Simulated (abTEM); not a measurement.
# How MgB₂ diffracts electrons along [100]

MgB₂ (space group P6/mmm, No. 191); a = 3.075 Å and c = 3.508 Å. A parallel beam of 100 keV electrons enters along [100]; the intensities behind ever thicker crystals come from a multislice simulation (abTEM), averaged over 3 snapshots of vibrating atoms. Each diffracted beam stands for itself alone; its equivalents by symmetry are as strong.

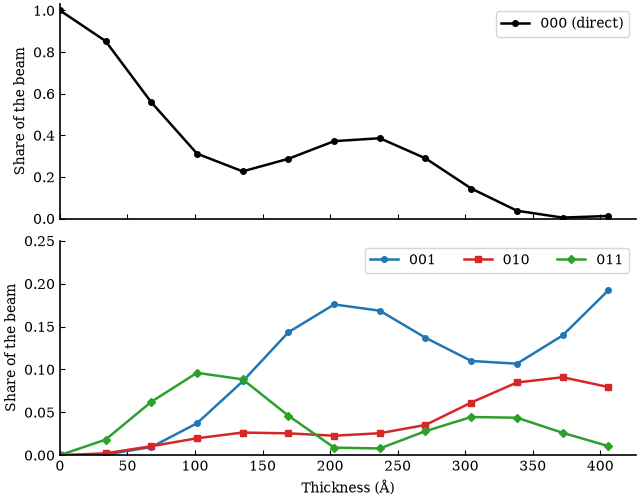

The direct beam falls to 23 % near 135 Å and is back at 39 % near 237 Å. This swing comes from repeated scattering: what leaves the direct beam returns to it further down. The strongest diffracted beam, 001, reaches 19.2 % at 406 Å.

The run (abTEM, diffraction pattern, MgB2) took 41 s on 1 thread of Arm Neoverse V1, shared host.
